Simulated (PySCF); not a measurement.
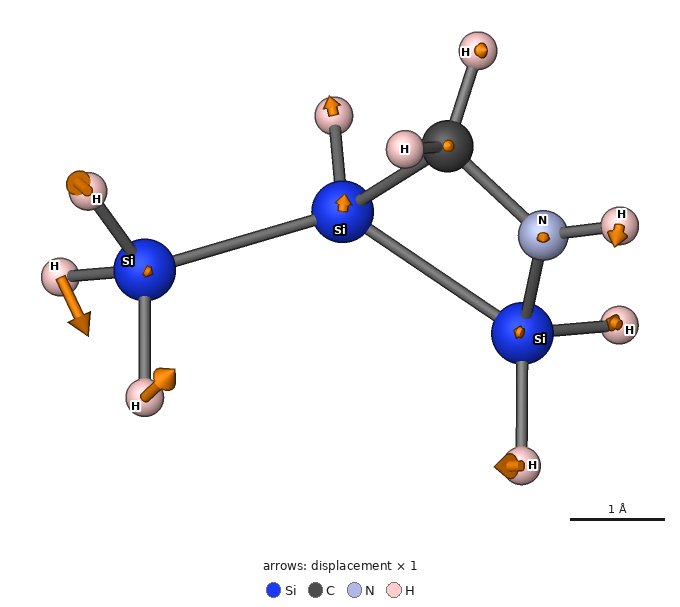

This is a relaxation of CH9NSi3. The starting structure is drawn; orange arrows show the displacements, at their true length. The two geometries are superimposed by the best rigid fit.

Style: ball-and-stick. Shown at a tilt.

The start comes from GFN2-xTB. Its atoms were then displaced at random by about 0.01 Å.

Level of theory: PySCF 2.14.0, density-fitted response routines, PBE0-D3(BJ)/def2-SVP geometry optimisation, gas phase. 

Question: What happened in the run?

Answer: The atom that moves furthest after the best rigid fit is an H atom (0.72 Å). By element the largest moves are H 0.72 Å, Si 0.21 Å, N 0.10 Å, C 0.09 Å. Some distances before and after: H–Si 1.434 → 1.497 Å, C–N 1.412 → 1.459 Å, N–Si 1.707 → 1.743 Å, H–Si 1.465 → 1.496 Å. Bond angles that change, for instance: Si–Si–Si 127.7° → 117.1°, C–Si–H 107.2° → 114.8°, Si–Si–H 116.1° → 111.4°. Among other motions, torsion angles change about Si–Si by about 30°. The energy falls by 6.77 kcal/mol in 13 geometry steps.

Timing: a run of the PBE0-D3(BJ)/def2-SVP geometry optimisation behind this (14 atoms in its input) needed 97 s of wall time on one thread of Arm Neoverse V1, with a peak memory of 0.49 GiB. The host was shared with other jobs.
